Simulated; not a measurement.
**CH₄O₂Sn (SMILES O=[CH][SnH2][OH]): density, localisation and related maps**

```xyz
8

O    -1.1181   -0.2415   -1.6902
C    -0.4428    0.6285   -1.2142
Sn    0.5402    0.1871    0.7149
O    -0.1141   -1.6411    0.9895
H    -0.3354    1.6026   -1.7433
H    -0.0072    1.1561    2.0099
H     2.2451    0.1436    0.6290
H    -0.6757   -1.8925    0.2485
```

Geometry: PBE0-D4/def2-TZVP; core potentials replace the inner electrons of Sn.

The calculation used an electronic-structure code, RKS PBE0-D4/def2-TZVPP.

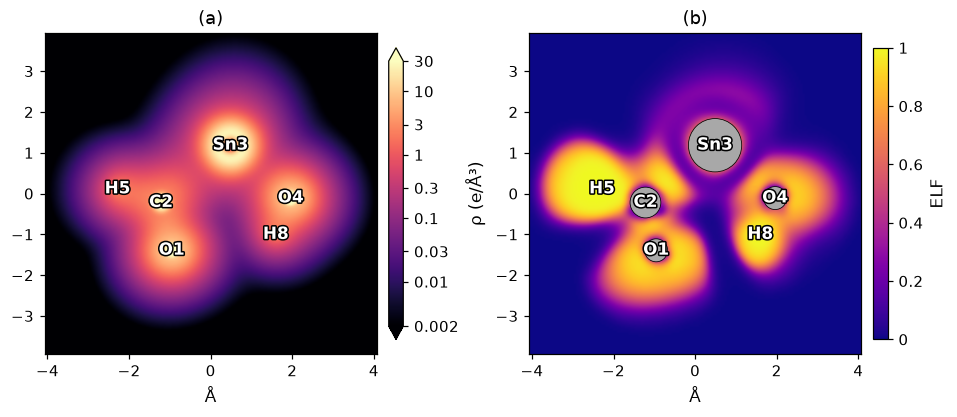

Figure 1. (a) electron density; (b) ELF on the plane of atoms O1, C2 and Sn3. Grey discs cover the atomic cores in the ELF map.

Question: Read the bonding off the picture.

Answer:
- The plane passes through O, C, Sn and H nuclei.
- C–O (1.20 Å): ρ is about 3.5 e/Å³ halfway; the ELF peaks at about 0.85 between the atoms (a multiple bond).
- Sn–O (1.96 Å): ρ at the midpoint is about 0.85 e/Å³; the ELF peaks at about 0.85 in the valence shell of O, 0.6 Å from its nucleus, and drops to about 0.15 between the two atoms.
- C–Sn (2.21 Å): the density is about 0.66 e/Å³ at the midpoint; the ELF peaks at about 0.95 in the valence shell of C, 0.7 Å from its nucleus, and drops to about 0.20 between the two atoms.
- O–H (0.96 Å): ρ at the midpoint is about 3.8 e/Å³; the ELF climbs to about 1 towards the hydrogen, as it does in any bond to H; a covalent bond by its length.
- C–H (1.11 Å): ρ is about 2 e/Å³ halfway; the ELF climbs to about 1 towards the hydrogen (an ordinary covalent bond to hydrogen).
- The ELF also peaks beside O1 and O4, away from the bonds: lone-pair regions.

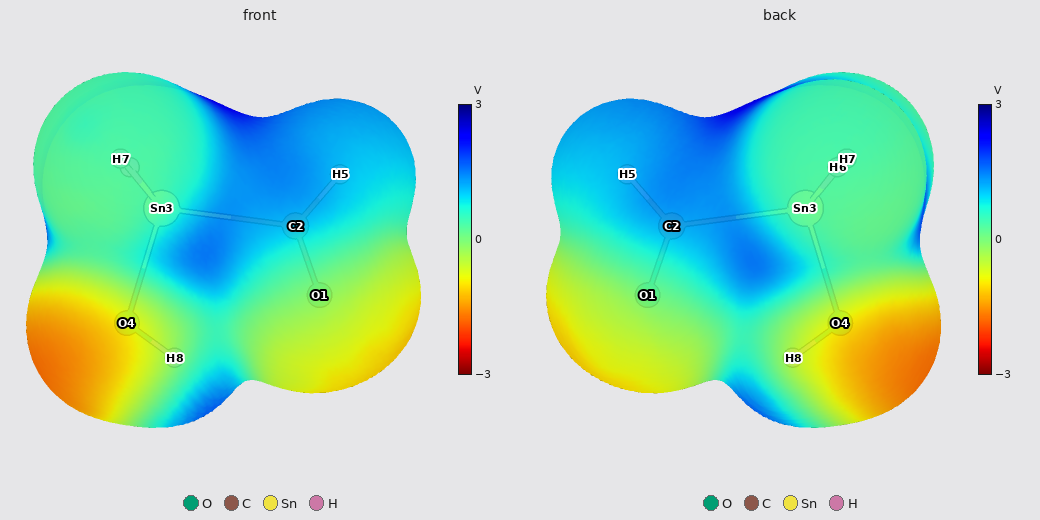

Figure 2. The electrostatic potential painted on the density surface at 0.002 e/bohr³, seen from the front and from behind; red is negative and blue positive.

Question: Describe the electrostatic potential map.

Answer: The most negative region (about −1.7 V, or −39 kcal/mol for a unit charge) lies over O4, the most positive (about +2.4 V, or +55 kcal/mol for a unit charge) over Sn3. O4 is a likely acceptor of a hydrogen bond.

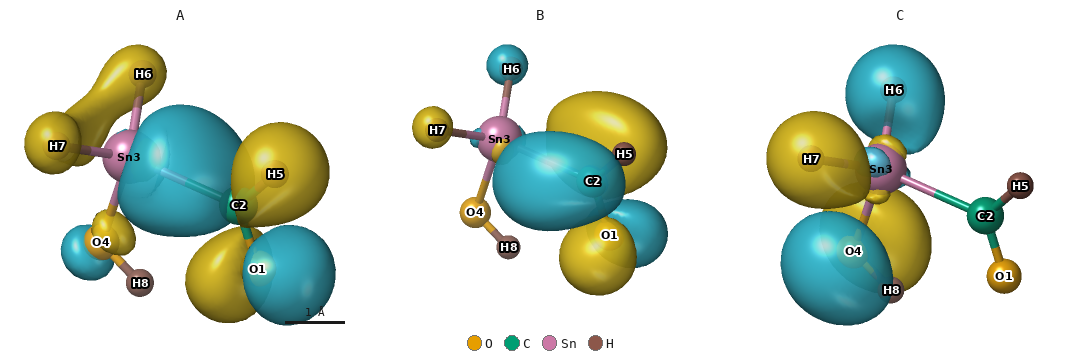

Figure 3. Three frontier orbitals at ±0.1 Å⁻³ᐟ² (yellow and cyan are the two phases), in no order.

Question: Order the three orbitals by energy and name them.

Answer: C is the HOMO−1 (−8.28 eV). It lies mainly on O4 (about 65 %), Sn3 (about 15 %), H7 (about 10 %) and H6 (about 10 %). A is the HOMO (−7.15 eV). Its weight (Hirshfeld) is mainly on O1 (about 40 %), C2 (about 20 %), Sn3 (about 20 %) and H5 (about 10 %). B is the LUMO (−1.79 eV). Its weight (Hirshfeld) is mainly on C2 (about 45 %), O1 (about 30 %) and Sn3 (about 15 %); π-antibonding (π*) across C2–O1.

Question: What is the HOMO–LUMO gap?

Answer: 5.36 eV between the orbital energies.

The PBE0-D4/def2-TZVPP single point behind this (8 atoms in its input) took 3.4 s (wall time) on 2 threads of Arm Neoverse V2. The command was `dft run in.yaml --threads 2 --pin off --events-out ev --progress --plain --max-ram 4352MiB`. The host was shared, so the time is rough. The program was a development build.
